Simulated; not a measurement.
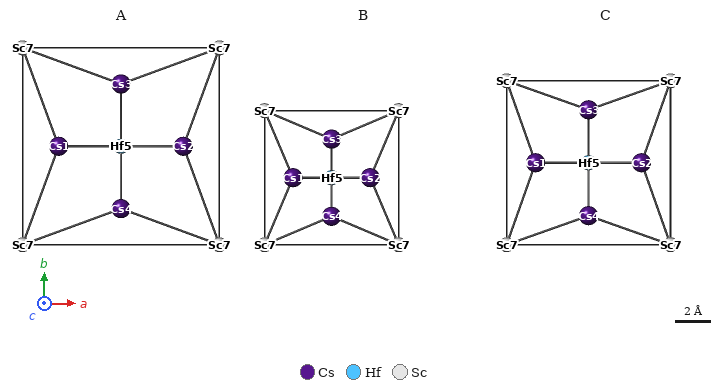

3 geometries from one relaxation of crystalline Cs4Hf2Sc (a generated structure, set up in P4/mmm) (coarse preliminary run), in shuffled order. A ball-and-stick model of the cell of the calculation, seen along the c axis.

Method: DFT PBE, scalar-relativistic, plane waves, PAW. (plane-wave cutoff 420 eV; k-point mesh 2 × 2 × 4; occupations gaussian; smearing width 0.1 eV; no spin polarisation; cell and atoms relaxed; force threshold 0.04 eV/Å; at most 70 steps)

> Order the frames from highest to lowest energy.

B, C, A. They are steps 0, 5, 13, at +11.245 eV per cell of the calculation, +1.577 eV per cell of the calculation relative to the last. Over 11 accepted moves (13 points after the start) the energy falls by 11.245 eV per cell of the calculation. The largest force component goes from 6.5 to 0.025 eV/Å. Pressure: 16.50 GPa at the start and 0.09 GPa at the end. The SCF was repeated twice at an unchanged geometry on a basis and grid sized afresh for the cell, which shifted the energy by 0.539 eV per cell of the calculation at most. The largest moves relative to the cell, 0.32 Å, are those of Cs atoms. Largest moves by element: Cs 0.32 Å, Hf 0.01 Å. Sc stays in place. Cell: a = b 7.717 → 11.332 Å (+46.8 %), c 4.939 → 5.237 Å (+6.0 %). Volume +128.7 %. Some distances before and after: Cs–Cs 3.144 → 5.074 Å, Cs–Sc 4.191 → 6.035 Å, Cs–Hf 2.560 → 3.834 Å, Cs–Cs 3.271 → 4.157 Å. Among the angles between lasting bonds that change: Cs–Hf–Cs 120.5° → 138.7°, Cs–Hf–Hf 60.3° → 69.3°, Cs–Hf–Hf 119.7° → 110.7°. The space group stays P4/mmm (No. 123). Cost: 2.8 min on 1 thread of Intel(R) Xeon(R) 6975P-C (Granite Rapids), on a shared host, peak memory 0.97 GiB.

Limits of the set-up: the k-point mesh may be coarse for a cell with partly filled bands.
